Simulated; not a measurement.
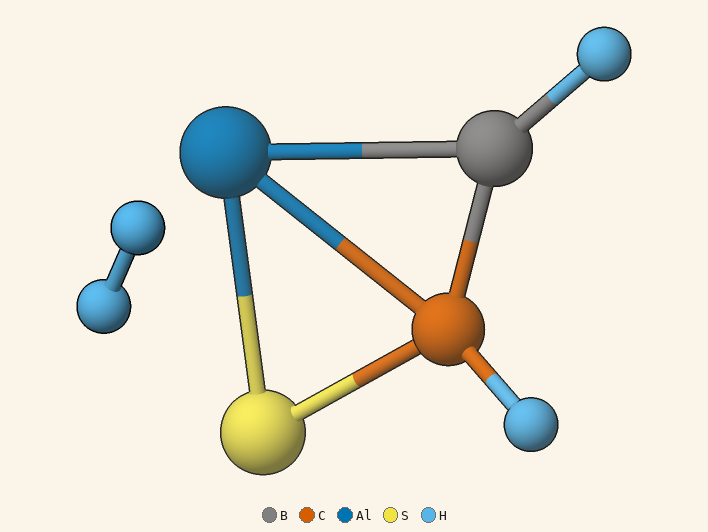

The computed structure is the end point of a PBE-D4/def2-SVP optimisation. No frequency run is at hand to confirm it as a minimum.

Description:

Formula CH₄AlBS. Judged by distances it falls into 2 fragments: CH2AlBS, H2. The point group is C1.

Time and hardware: the run behind this (8 atoms in its input) took 35 s of wall time on 2 threads of Arm Neoverse V2. The host was shared, and the program was a development build.
